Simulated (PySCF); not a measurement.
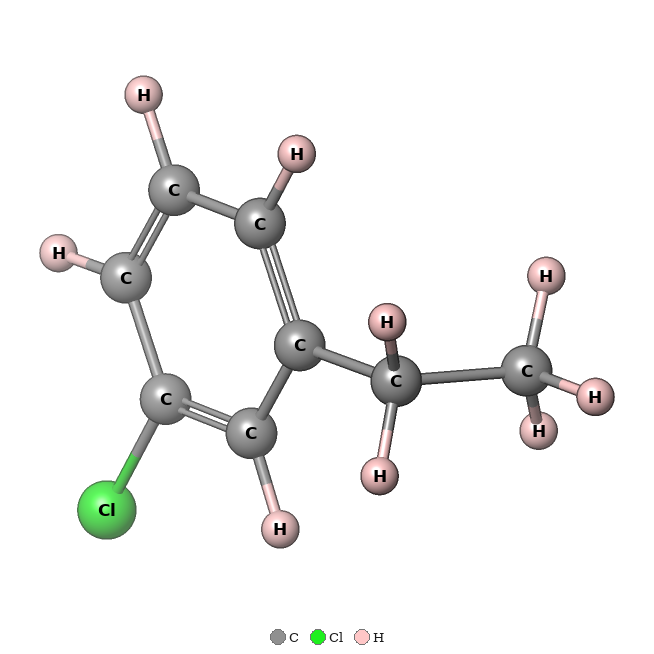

Orthographic view. Atoms fade into the background with distance from the viewer. Computed geometry: PBE0-D3(BJ)/def2-SVP optimisation. No frequency run is at hand to confirm it as a minimum.

**Write the InChI string.**

InChI=1S/C8H9Cl/c1-2-7-4-3-5-8(9)6-7/h3-6H,2H2,1H3

The PBE0-D3(BJ)/def2-SVP geometry optimisation behind this (18 atoms in its input) took 74 s on one thread (processor not recorded).
